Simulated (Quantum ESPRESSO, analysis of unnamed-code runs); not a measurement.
# Vibrations at H_i in SiC (F-43m) from displaced atoms (Quantum ESPRESSO)

Aim: the highest vibrational modes at H_i in SiC (F-43m), charge +1, from forces under small displacements. Model: a cell of 54 host atoms with 1 H put in.

Program: Quantum ESPRESSO 7.5. Level of theory: Quantum ESPRESSO plane-wave DFT, PBE, GBRV 1.5 PBE potentials; relaxation and finite-displacement force constants of a defect supercell. Results are calculated unless marked as measured.

## Step 1: The starting structure

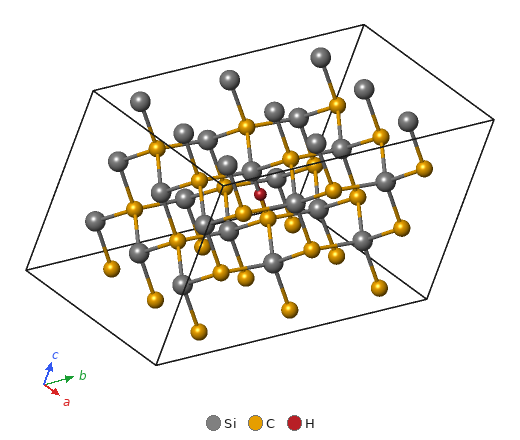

The starting structure, seen slightly off an axis (silicon grey, carbon orange, hydrogen red).

The cell holds 55 atoms: 27 Si, 27 C and 1 H. Cell: a = 9.288 Å, b = 9.288 Å, c = 9.288 Å, α = 60.0°, β = 60.0°, γ = 60.0°. It derives from SiC. Nearest the centre at fractional (0.375, 0.375, 0.542): H55 at 0.03 Å, Si29 at 0.94 Å, C28 at 0.95 Å, Si33 at 2.36 Å, Si27 at 2.37 Å, C12 at 2.38 Å, Si45 at 2.39 Å, C30 at 2.40 Å. The cell carries charge +1.

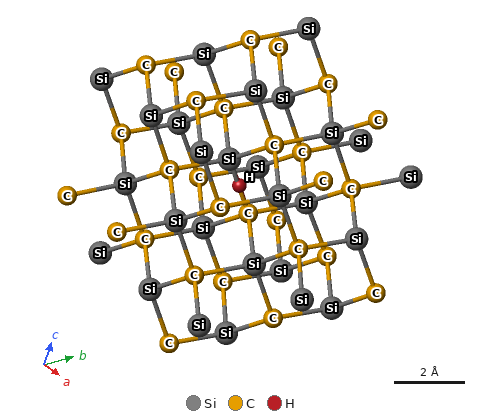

The atoms within 5 Å of the centre.

The host's cell was relaxed beforehand at this level; the supercell's shortest repeat is 9.3 Å, and it is sampled at the zone centre.

## Step 2: Relaxation

Harmonic modes want a structure without forces; the start is slightly displaced and has no symmetry.

Contents of pw.in:

```
&CONTROL
  calculation = 'relax'
  prefix = 'pwscf'
  outdir = './tmp'
  pseudo_dir = './pseudo'
  tprnfor = .true.
  disk_io = 'low'
  nstep = 90
  forc_conv_thr = 0.00047
  etot_conv_thr = 0.0001
/
&SYSTEM
  ibrav = 0
  nat = 55
  ntyp = 3
  ecutwfc = 45
  ecutrho = 360
  nbnd = 116
  occupations = 'smearing'
  smearing = 'fd'
  degauss = 0.00073499
  tot_charge = 1
  nosym = .true.
/
&ELECTRONS
  conv_thr = 6d-08
  electron_maxstep = 100
  mixing_beta = 0.5
/
&IONS
  ion_dynamics = 'bfgs'
/
ATOMIC_SPECIES
Si    28.0850 si_pbe_v1.uspp.F.UPF
C     12.0110 c_pbe_v1.2.uspp.F.UPF
H      1.0080 h_pbe_v1.4.uspp.F.UPF
CELL_PARAMETERS angstrom
   0.0000000000    6.5673021532    6.5673021532
   6.5673021532    0.0000000000    6.5673021532
   6.5673021532    6.5673021532    0.0000000000
ATOMIC_POSITIONS crystal
Si     0.0000266976   -0.0006528403    0.0006556500
C      0.0826986829    0.0817030205    0.0829294962
Si     0.0008997589   -0.0020239797    0.3354946836
C      0.0850089117    0.0824729002    0.4161099085
Si    -0.0012164060    0.0011495936    0.6657578437
C      0.0804815533    0.0851398993    0.7497815363
Si    -0.0014047435    0.3305314750   -0.0015406160
C      0.0824641511    0.4181554284    0.0813076134
Si    -0.0032666859    0.3308516320    0.3361730609
C      0.0840225444    0.4162362582    0.4158666774
Si     0.0000843536    0.3310140002    0.6654911041
C      0.0845463899    0.4136091663    0.7512100814
Si     0.0003806485    0.6649530498    0.0016393359
C      0.0836598919    0.7498191217    0.0832590796
Si     0.0030377993    0.6667324784    0.3304694416
C      0.0862179441    0.7473879990    0.4157449229
Si     0.0038876085    0.6645200920    0.6673480954
C      0.0854466380    0.7492038791    0.7480568936
Si     0.3342528605   -0.0010714556    0.0006402691
C      0.4167758585    0.0816808999    0.0865097888
Si     0.3327175807    0.0009064391    0.3328908715
C      0.4171368334    0.0824150465    0.4148733502
Si     0.3321032967   -0.0017929576    0.6705124396
C      0.4160375567    0.0794116710    0.7521066651
Si     0.3351867176    0.3343510252   -0.0020755918
C      0.4150847463    0.4174067439    0.0841678842
Si     0.3348701515    0.3308188879    0.3352763218
C      0.4172782180    0.4157792704    0.4168604439
Si     0.3322731898    0.3343671613    0.6651822330
C      0.4192508300    0.4155741855    0.7500793226
Si     0.3337360730    0.6654876503    0.0011238713
C      0.4161251845    0.7518739525    0.0838624826
Si     0.3332755118    0.6628685575    0.3341829869
C      0.4176156002    0.7469955932    0.4150222948
Si     0.3347596960    0.6633406125    0.6703674244
C      0.4181768311    0.7496158991    0.7489589870
Si     0.6674351771    0.0008359451   -0.0012388641
C      0.7481353476    0.0850171322    0.0828370258
Si     0.6657188661    0.0015412842    0.3318726458
C      0.7523100457    0.0814635276    0.4165768630
Si     0.6657542547    0.0006415020    0.6662291445
C      0.7514037484    0.0827583266    0.7460120684
Si     0.6680703014    0.3279415393    0.0005300555
C      0.7490598372    0.4193860786    0.0823423447
Si     0.6661885738    0.3366645356    0.3303012293
C      0.7479655706    0.4180754595    0.4185507948
Si     0.6669902029    0.3355190164    0.6641158406
C      0.7496555722    0.4151991715    0.7502275067
Si     0.6673580662    0.6688464674   -0.0036097786
C      0.7512942915    0.7487361424    0.0842452483
Si     0.6664468129    0.6656069286    0.3328070239
C      0.7492198307    0.7500951352    0.4165897104
Si     0.6692085624    0.6679027094    0.6622819002
C      0.7499479989    0.7508224689    0.7476444056
H      0.3714942016    0.3780295256    0.5418517445
K_POINTS gamma
```

Command:

```sh
> OMP_NUM_THREADS=1 mpirun -n 4 pw.x -in pw.in > pw.out
```

What it wrote:

```text
[shortened: banners, details of potentials and solvers, and blank lines are left out]
     gamma-point specific algorithms are used
     bravais-lattice index     =            0
     lattice parameter (alat)  =      17.5510  a.u.
     unit-cell volume          =    3822.8529 (a.u.)^3
     number of atoms/cell      =           55
     number of atomic types    =            3
     number of electrons       =       216.00
     number of Kohn-Sham states=          116
     kinetic-energy cutoff     =      45.0000  Ry
     charge density cutoff     =     360.0000  Ry
     scf convergence threshold =      6.0E-08
     mixing beta               =       0.5000
     number of iterations used =            8  plain     mixing
     energy convergence thresh.=      1.0E-04
     force convergence thresh. =      4.7E-04
     Exchange-correlation=  SLA  PW   PBX  PBC
                           (   1   4   3   4   0   0   0)
     nstep                     =           90
     crystal axes: (cart. coord. in units of alat)
               a(1) = (   0.000000   0.707107   0.707107 )
               a(2) = (   0.707107   0.000000   0.707107 )
               a(3) = (   0.707107   0.707107   0.000000 )
     PseudoPot. # 1 for Si read from file:
     si_pbe_v1.uspp.F.UPF
     Pseudo is Ultrasoft + core correction, Zval =  4.0
[...]
PseudoPot. # 2 for C  read from file:
     c_pbe_v1.2.uspp.F.UPF
     Pseudo is Ultrasoft + core correction, Zval =  4.0
     PseudoPot. # 3 for H  read from file:
     h_pbe_v1.4.uspp.F.UPF
     Pseudo is Ultrasoft, Zval =  1.0
     atomic species   valence    mass     pseudopotential
     Si                4.00    28.08500     Si( 1.00)
     C                 4.00    12.01100     C ( 1.00)
     H                 1.00     1.00800     H ( 1.00)
     No symmetry found
     site n.     atom                  positions (alat units)
         1        Si     tau(   1) = (   0.0000020   0.0004825  -0.0004427  )
         2        C      tau(   2) = (   0.1164128   0.1171168   0.1162496  )
         3        Si     tau(   3) = (   0.2357994   0.2378668  -0.0007949  )
         4        C      tau(   4) = (   0.3525513   0.3543445   0.1184275  )
[...]
number of k points=     1  Fermi-Dirac smearing, width (Ry)=  0.0007
                       cart. coord. in units 2pi/alat
        k(    1) = (   0.0000000   0.0000000   0.0000000), wk =   2.0000000
     Dense  grid:   220112 G-vectors     FFT dimensions: ( 108, 108, 108)
     Smooth grid:    77959 G-vectors     FFT dimensions: (  75,  75,  75)
     starting charge     216.9808, renormalised to     216.0000
     Self-consistent Calculation
     iteration #  1     ecut=    45.00 Ry     beta= 0.50
     total energy              =    -567.26992620 Ry
     estimated scf accuracy    <      13.08422814 Ry
     iteration #  2     ecut=    45.00 Ry     beta= 0.50
     total energy              =    -570.25138946 Ry
     estimated scf accuracy    <       0.54311523 Ry
     iteration #  3     ecut=    45.00 Ry     beta= 0.50
     total energy              =    -570.27384464 Ry
     estimated scf accuracy    <       0.14406650 Ry
[...]
c_bands:  1 eigenvalues not converged
[...]
c_bands:  1 eigenvalues not converged
[...]
[... 361 further cycles ...]
[...]
estimated scf accuracy    <       0.00000045 Ry
     iteration #  4     ecut=    45.00 Ry     beta= 0.50
     total energy              =    -570.97528693 Ry
     estimated scf accuracy    <       0.00000004 Ry
     iteration #  5     ecut=    45.00 Ry     beta= 0.50
     total energy              =    -570.97528694 Ry
     estimated scf accuracy    <          3.5E-09 Ry
     iteration #  6     ecut=    45.00 Ry     beta= 0.50
     End of self-consistent calculation
          k = 0.0000 0.0000 0.0000 (  9790 PWs)   bands (ev):
    -6.0730  -4.8736  -3.8944  -3.8699  -3.8518  -3.8119  -3.8007  -3.7948
    -3.7702  -3.3027  -3.1356  -3.1269  -3.1145  -3.1115  -3.1043  -1.8706
    -1.3498  -1.3208  -1.3039  -1.2693  -1.2642  -1.2566  -1.2358  -1.2232
    -1.2115  -1.2066  -1.2025   1.6287   2.2520   2.2794   2.3877   2.3974
[...]
the Fermi energy is    10.7797 ev
!    total energy              =    -570.97528694 Ry
     estimated scf accuracy    <          3.0E-10 Ry
     smearing contrib. (-TS)   =       0.00000000 Ry
     internal energy E=F+TS    =    -570.97528694 Ry
     The total energy is F=E-TS. E is the sum of the following terms:
     one-electron contribution =     146.61691328 Ry
     hartree contribution      =      65.57258610 Ry
     xc contribution           =    -219.35198360 Ry
     ewald contribution        =    -563.81280272 Ry
     convergence has been achieved in   6 iterations
     Forces acting on atoms (cartesian axes, Ry/au):
     atom    1 type  1   force =     0.00002322   -0.00002122    0.00005611
     atom    2 type  2   force =    -0.00000952    0.00004656    0.00002029
     atom    3 type  1   force =     0.00014015    0.00000651    0.00003021
     atom    4 type  2   force =     0.00010029    0.00006163    0.00007965
[...]
Total force =     0.001387     Total SCF correction =     0.000031
     Energy error            =      5.0E-06 Ry
     Gradient error          =      5.2E-04 Ry/Bohr
     number of scf cycles    =  50
     number of bfgs steps    =  48
     energy             old  =    -570.9752819016 Ry
     energy             new  =    -570.9752869376 Ry
     CASE: energy            _new < energy            _old
     new trust radius        =       0.0107637576 bohr
     new conv_thr            =       0.0000000006 Ry
ATOMIC_POSITIONS (crystal)
Si               0.0026677757       -0.0028469969        0.0007501845
C                0.0849421742        0.0811157440        0.0845030937
Si               0.0007798038        0.0001213050        0.3337992468
C                0.0849890398        0.0810803648        0.4178664994
[...]
Self-consistent Calculation
     iteration #  1     ecut=    45.00 Ry     beta= 0.50
     total energy              =    -570.97528931 Ry
     estimated scf accuracy    <       0.00000506 Ry
     iteration #  2     ecut=    45.00 Ry     beta= 0.50
     total energy              =    -570.97528984 Ry
     estimated scf accuracy    <       0.00000093 Ry
     iteration #  3     ecut=    45.00 Ry     beta= 0.50
     total energy              =    -570.97528999 Ry
     estimated scf accuracy    <       0.00000025 Ry
     iteration #  4     ecut=    45.00 Ry     beta= 0.50
     total energy              =    -570.97529003 Ry
     estimated scf accuracy    <       0.00000002 Ry
     iteration #  5     ecut=    45.00 Ry     beta= 0.50
     total energy              =    -570.97529003 Ry
     estimated scf accuracy    <          2.0E-09 Ry
     iteration #  6     ecut=    45.00 Ry     beta= 0.50
     End of self-consistent calculation
          k = 0.0000 0.0000 0.0000 (  9790 PWs)   bands (ev):
    -6.0727  -4.8731  -3.8940  -3.8697  -3.8522  -3.8119  -3.8006  -3.7951
    -3.7703  -3.3026  -3.1355  -3.1270  -3.1145  -3.1116  -3.1042  -1.8703
    -1.3494  -1.3209  -1.3040  -1.2690  -1.2644  -1.2566  -1.2356  -1.2236
    -1.2114  -1.2067  -1.2026   1.6300   2.2524   2.2797   2.3879   2.3976
[...]
the Fermi energy is    10.7792 ev
!    total energy              =    -570.97529003 Ry
     estimated scf accuracy    <          1.7E-10 Ry
     smearing contrib. (-TS)   =       0.00000000 Ry
     internal energy E=F+TS    =    -570.97529003 Ry
     The total energy is F=E-TS. E is the sum of the following terms:
     one-electron contribution =     146.61607097 Ry
     hartree contribution      =      65.57320554 Ry
     xc contribution           =    -219.35194692 Ry
     ewald contribution        =    -563.81261962 Ry
     convergence has been achieved in   6 iterations
     Forces acting on atoms (cartesian axes, Ry/au):
     atom    1 type  1   force =     0.00003964   -0.00004847    0.00011299
     atom    2 type  2   force =    -0.00000776    0.00005854    0.00004440
     atom    3 type  1   force =     0.00008953   -0.00002534    0.00001933
     atom    4 type  2   force =     0.00007194    0.00003641    0.00007116
[...]
Total force =     0.001183     Total SCF correction =     0.000025
     Energy error            =      3.1E-06 Ry
     Gradient error          =      3.4E-04 Ry/Bohr
     bfgs converged in  51 scf cycles and  49 bfgs steps
     (criteria: energy <  1.0E-04 Ry, force <  4.7E-04 Ry/Bohr)
     End of BFGS Geometry Optimization
     Final energy             =    -570.9752900321 Ry
Begin final coordinates
ATOMIC_POSITIONS (crystal)
Si               0.0026677757       -0.0028469969        0.0007501845
C                0.0849421742        0.0811157440        0.0845030937
Si               0.0007798038        0.0001213050        0.3337992468
C                0.0849890398        0.0810803648        0.4178664994
[...]
End final coordinates
   JOB DONE.
```

Wall time 30 min (4 MPI ranks of Intel Xeon Platinum 8259CL at 2.50GHz (Skylake/Cascade Lake), shared host); peak memory 1.4 GiB; 2 h of CPU time.

Step by step (22 of 51):

```tsv
step	energy less that of the first step (eV)
0	0.0000
2	-7.6797
5	-8.8919
7	-8.9323
10	-8.9557
12	-8.9586
14	-8.9624
17	-8.9732
19	-8.9901
21	-9.0228
24	-9.0710
26	-9.1075
29	-9.1302
31	-9.1489
33	-9.1577
36	-9.1827
38	-9.1905
40	-9.1948
43	-9.1973
45	-9.1980
48	-9.1988
50	-9.1989
```

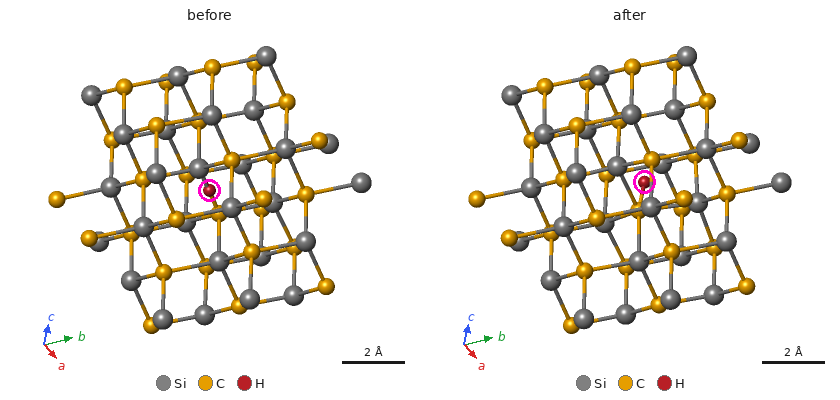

Before and after: the atoms that start within 5 Å of the centre. H55, which moves most, is ringed if it is among them.

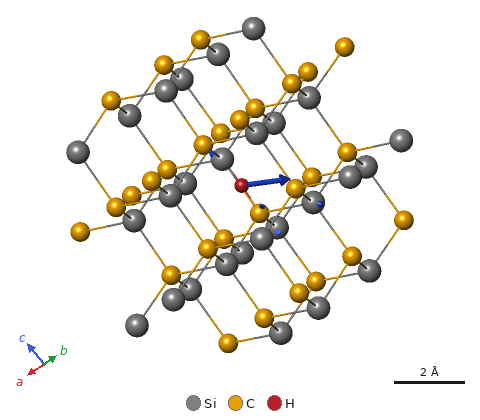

Displacements in the relaxation near the centre, scaled; the longest in the cell stands for 1.21 Å.

The atoms that moved most (Å):

```tsv
atom	dx	dy	dz	length
H55	0.232	-1.184	-0.028	1.207
Si33	0.057	-0.043	0.131	0.149
Si29	0.029	0.126	-0.060	0.143
C28	0.043	-0.044	-0.083	0.103
Si27	-0.076	-0.040	-0.045	0.097
Si45	-0.017	0.062	0.007	0.064
Si7	0.030	0.046	0.017	0.057
C6	-0.027	0.049	0.006	0.056
```

First to last step the energy falls by 9.199 eV; the largest move, 1.21 Å, is that of H55.

## Step 3: Displaced atoms

Forces at +u and −u give one row of force constants by a central difference; the threshold is tighter, since small differences of forces are read.

4 atoms, the light atom and those nearest to it (C28, Si29, Si33 and H55) are moved by ±0.015 Å along x, y and z, one at a time: 24 runs. The first:

Contents of pw.in:

```
&CONTROL
  calculation = 'scf'
  prefix = 'pwscf'
  outdir = './tmp'
  pseudo_dir = './pseudo'
  tprnfor = .true.
  disk_io = 'low'
/
&SYSTEM
  ibrav = 0
  nat = 55
  ntyp = 3
  ecutwfc = 45
  ecutrho = 360
  nbnd = 116
  occupations = 'smearing'
  smearing = 'fd'
  degauss = 0.00073499
  tot_charge = 1
  nosym = .true.
/
&ELECTRONS
  conv_thr = 1d-09
  electron_maxstep = 100
  mixing_beta = 0.5
  startingpot = 'file'
  startingwfc = 'file'
/
ATOMIC_SPECIES
Si    28.0850 si_pbe_v1.uspp.F.UPF
C     12.0110 c_pbe_v1.2.uspp.F.UPF
H      1.0080 h_pbe_v1.4.uspp.F.UPF
CELL_PARAMETERS angstrom
   0.0000000000    6.5673021532    6.5673021532
   6.5673021532    0.0000000000    6.5673021532
   6.5673021532    6.5673021532    0.0000000000
ATOMIC_POSITIONS crystal
Si     0.0026677757   -0.0028469969    0.0007501845
C      0.0849421742    0.0811157440    0.0845030937
[... 9 atom lines left out ...]
C      0.0863532951    0.4127192207    0.7526639463
[... 15 atom lines left out ...]
C      0.4032099392    0.4172255416    0.4242728845
Si     0.3351480711    0.3223807721    0.6815429225
C      0.4199759258    0.4131199294    0.7517536387
[... 14 atom lines left out ...]
Si     0.6727257482    0.3312335306    0.3331559003
[... 9 atom lines left out ...]
H      0.2615690534    0.4836465871    0.4714983186
K_POINTS gamma
```

What it wrote:

```text
[shortened: banners, details of potentials and solvers, and blank lines are left out]
[banner, memory and clock lines left out]
     gamma-point specific algorithms are used
     bravais-lattice index     =            0
     lattice parameter (alat)  =      17.5510  a.u.
     unit-cell volume          =    3822.8529 (a.u.)^3
     number of atoms/cell      =           55
     number of atomic types    =            3
     number of electrons       =       216.00
     number of Kohn-Sham states=          116
     kinetic-energy cutoff     =      45.0000  Ry
     charge density cutoff     =     360.0000  Ry
     scf convergence threshold =      1.0E-09
     mixing beta               =       0.5000
     number of iterations used =            8  plain     mixing
     Exchange-correlation=  SLA  PW   PBX  PBC
                           (   1   4   3   4   0   0   0)
     crystal axes: (cart. coord. in units of alat)
               a(1) = (   0.000000   0.707107   0.707107 )
[...]
The initial density is read from file :
     ./tmp/pwscf.save/charge-density
     Self-consistent Calculation
     iteration #  1     ecut=    45.00 Ry     beta= 0.50
     total energy              =    -570.97219115 Ry
     estimated scf accuracy    <       0.00987537 Ry
     iteration #  2     ecut=    45.00 Ry     beta= 0.50
[...]
total energy              =    -570.97507791 Ry
     estimated scf accuracy    <          1.5E-09 Ry
     iteration # 10     ecut=    45.00 Ry     beta= 0.50
[...]
k = 0.0000 0.0000 0.0000 (  9790 PWs)   bands (ev):
    -6.0779  -4.8906  -3.8920  -3.8697  -3.8549  -3.8101  -3.8005  -3.7968
[...]
the Fermi energy is    10.7802 ev
!    total energy              =    -570.97507791 Ry
     estimated scf accuracy    <          3.3E-10 Ry
[...]
convergence has been achieved in  10 iterations
     Forces acting on atoms (cartesian axes, Ry/au):
     atom    1 type  1   force =    -0.00000912    0.00001875    0.00017599
[...]
Total force =     0.021254     Total SCF correction =     0.000038
```

It took 46 s on 4 MPI ranks; peak memory 1.2 GiB.

Force on H55 when it is itself moved (eV/Å):

```tsv
move	Fx	Fy	Fz
−x	0.2181	-0.1759	-0.1474
+x	-0.2217	0.1667	0.1296
−y	-0.1730	0.1602	0.1056
+y	0.1695	-0.1590	-0.1184
−z	-0.1429	0.1127	0.1222
+z	0.1339	-0.1112	-0.1299
```

The 24 runs took 16 min together.

## Step 4: The modes

The force constants among the moved atoms are symmetrised, corrected on the diagonal by the sum over all atoms, weighted by the masses and diagonalised.

Frequencies (cm⁻¹): 243, 322, 415, 457, 478, 483, 534, 561, 617, 687, 864, 2981.

The highest, neighbours within 1.3 cm⁻¹ together:

```tsv
mode (cm⁻¹)	modes	mostly on	share
2981	1	H55	0.93
864	1	H55	0.72
687	1	C28	0.43
617	1	C28 and 2 Si	0.87
561	1	C28	0.57
534	1	2 Si atoms	0.78
483	1	2 Si atoms	0.90
478	1	2 Si atoms	0.70
```

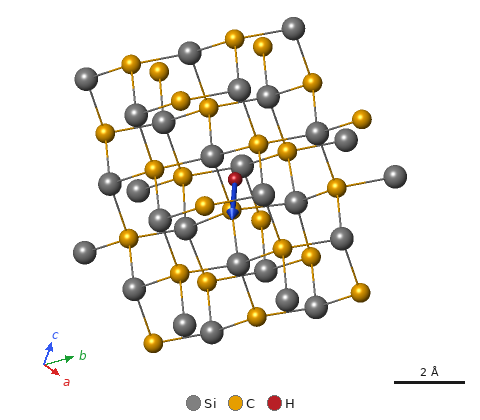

Displacements in the mode at 2981 cm⁻¹; arrows are exaggerated.

With one mass changed (modes that lie mostly on that atom and can be followed):

```tsv
atom	new mass (u)	mode (cm⁻¹)	with the new mass (cm⁻¹)	old over new
H55	2.014	2981	2187	1.363
```

## Step 5: Results

| Property | Result |
| --- | --- |
| atoms displaced | 4 |
| highest modes | 2981, 864, 687, 617 cm⁻¹ |
| highest mode lies on | H55, share 0.93 |

In words: The highest mode lies at 2981 cm⁻¹, with a share of 0.93 on H55. In the relaxed cell the nearest neighbours of H55 are C28 at 1.10 Å, Si33 at 1.87 Å and Si29 at 1.98 Å. A mass of 2.01 u on H55 moves the 2981 cm⁻¹ mode to 2187 cm⁻¹, a ratio of 1.363 against 1.414 for the atom alone on a fixed wall. The host's spectrum isn't part of this session; modes inside it are discrete here only because the other atoms are held. The runs told in this session's steps took 45 min of wall time together, on 4 MPI ranks. Limits: harmonic modes at zero temperature, one cell at the zone centre, and PBE's own bond lengths, which move frequencies by a few per cent; hydrogen in a bridge or a short hydrogen bond is strongly anharmonic, and modes on the outer displaced atoms depend on the cut.

[Logs are printed without paths, hosts, clocks, repeated set-up lines and the standing remarks that a program may print on its own settings, such as how far it seeks lower states.]

[Hosts, paths, dates, database ids (printed as entryN), source tags and the programs' standing remarks are cut or masked in the printed files.]
